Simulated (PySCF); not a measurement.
NMR shielding calculation, with input and output: C₄H₆O

The run: NMR shielding calculation of C₄H₆O (cyclopropanecarboxaldehyde). Method and program: GIAO B3LYP/pcSseg-1 NMR shielding, non-relativistic, gas phase (PySCF 2.14.0).

The geometry comes from this level: GFN2-xTB, MD frame at 11100 fs, 300 K. Figures and captions count atoms from 1; the log counts them from 0 in places.

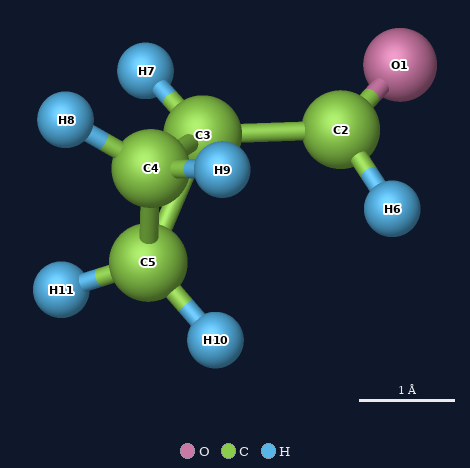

Fig. 1: The structure (ball-and-stick view, seen at a tilt; atoms are numbered from 1 in the order of the input). Bond lengths as drawn: C–C 1.49 to 1.59 Å, C–H 1.07 to 1.14 Å and C–O 1.18 Å.

## Summary

- outcome: converged
- total energy: −231.192417 hartree
- HOMO: −7.08 eV
- LUMO: −0.75 eV
- dipole moment: 3.26 D
- isotropic shielding, O: −311.4 ppm
- isotropic shielding, C: −16.9 to 173.2 ppm
- isotropic shielding, H: 23.0 to 31.0 ppm
- hardware: 1 CPU thread, shared host
- wall time: 6.9 s
- peak memory: 0.53 GiB

## Input
```
{"job": {"kind": "nmr", "xc": "B3LYP", "basis": "pcSseg-1", "pop": false}, "charge": 0, "multiplicity": 1}
O     -1.872639     1.937181    -4.039515
C     -2.056691     1.588865    -2.924523
C     -2.670093     0.349612    -2.362189
C     -3.517990     0.372414    -1.019767
C     -2.110663    -0.149632    -1.056664
H     -1.640527     2.241590    -2.092025
H     -2.943644    -0.397339    -3.114994
H     -4.331009    -0.327093    -1.011728
H     -3.775939     1.370682    -0.654323
H     -1.353689     0.478428    -0.583680
H     -1.875180    -1.212842    -0.981571
```

The first line tells a small driver script what to run in PySCF; the rest is the geometry in Å.

Command:
```bash
OMP_NUM_THREADS=1 python <driver script> task.json out
```

## The program's output
```
coarse grid: 9152 points
cycle   1  E = -231.0184597911  dE =  6.916e-01  |g| = 7.915e-01  |ddm| = 2.871e+00
cycle   2  E = -230.5402768472  dE =  4.782e-01  |g| = 1.740e+00  |ddm| = 2.722e+00
cycle   3  E = -231.1351254667  dE = -5.948e-01  |g| = 1.570e-01  |ddm| = 2.209e+00
cycle   4  E = -231.1399462427  dE = -4.821e-03  |g| = 7.979e-02  |ddm| = 2.026e-01
cycle   5  E = -231.1414691016  dE = -1.523e-03  |g| = 1.270e-02  |ddm| = 7.095e-02
cycle   6  E = -231.1415017872  dE = -3.269e-05  |g| = 4.435e-03  |ddm| = 1.234e-02
cycle   7  E = -231.1415063354  dE = -4.548e-06  |g| = 8.461e-04  |ddm| = 5.866e-03
final grid: 88272 points
cycle   8  E = -231.1924076119  dE = -2.090e-05  |g| = 6.504e-03  |ddm| = 1.690e-02
cycle   9  E = -231.1923851781  dE =  2.243e-05  |g| = 1.246e-02  |ddm| = 1.421e-02
cycle  10  E = -231.1924165658  dE = -3.139e-05  |g| = 1.711e-03  |ddm| = 1.051e-02
cycle  11  E = -231.1924171485  dE = -5.827e-07  |g| = 1.578e-04  |ddm| = 1.456e-03
cycle  12  E = -231.1924171532  dE = -4.630e-09  |g| = 8.732e-05  |ddm| = 2.727e-04
cycle  13  E = -231.1924171549  dE = -1.783e-09  |g| = 1.530e-05  |ddm| = 8.124e-05
cycle  14  E = -231.1924171550  dE = -4.457e-11  |g| = 4.642e-06  |ddm| = 1.439e-05
```

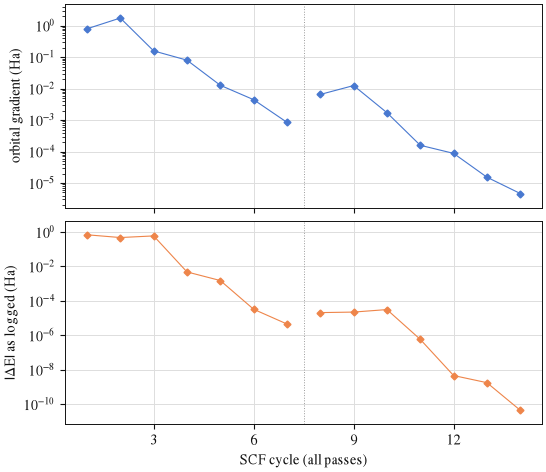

Fig. 2: Convergence of the self-consistent field: orbital gradient and size of the energy change against the SCF cycle. The dotted line marks the change from a coarse to the final integration grid. The first 7 cycles use a coarse grid, the final grid takes over at cycle 8, and the field converges after 14 cycles in all.

```
converged SCF energy = -231.1924171550

GIAO shielding tensors (ppm)
atom      isotropic    diamagn.    paramagn.     s11        s22        s33       span
  0 O     -311.371     390.942    -702.313   -842.805   -418.241    326.931   1169.736
  1 C      -16.878     253.496    -270.374   -115.078     -0.178     64.620    179.698
  2 C      153.611     261.032    -107.421     92.757    141.308    226.769    134.012
  3 C      173.195     253.723     -80.529    143.099    171.879    204.606     61.507
  4 C      167.717     242.703     -74.987    141.371    174.544    187.235     45.864
  5 H       23.047      31.129      -8.082     19.802     21.115     28.225      8.423
  6 H       30.207      29.945       0.262     24.757     27.859     38.005     13.248
  7 H       31.027      28.660       2.367     25.555     27.033     40.493     14.938
  8 H       30.376      29.832       0.544     25.133     26.987     39.009     13.876
  9 H       30.375      31.990      -1.615     25.128     27.267     38.731     13.603
 10 H       30.036      30.688      -0.652     25.067     26.362     38.679     13.611
```

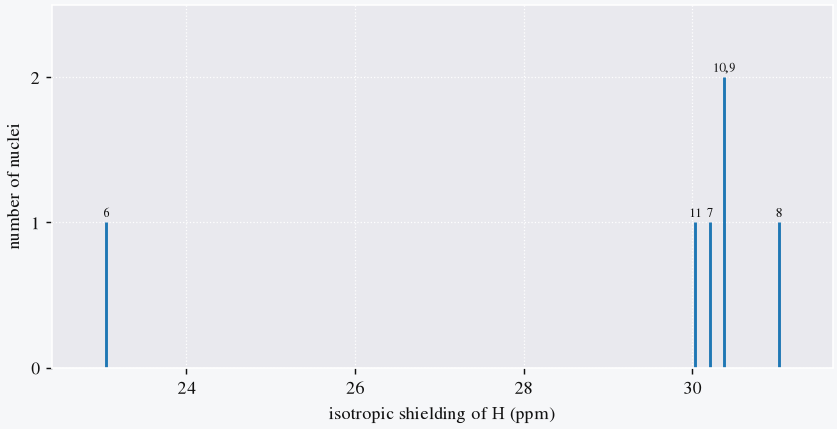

Fig. 3: Isotropic shieldings of the hydrogen nuclei in this fixed geometry, labelled by atom number; shielding grows to the right, so chemical shift grows to the left. The least shielded is H6 (23.0 ppm), the most shielded H8 (31.0 ppm).

Hardware used: one thread of Arm Neoverse V1. The machine was shared with other jobs.
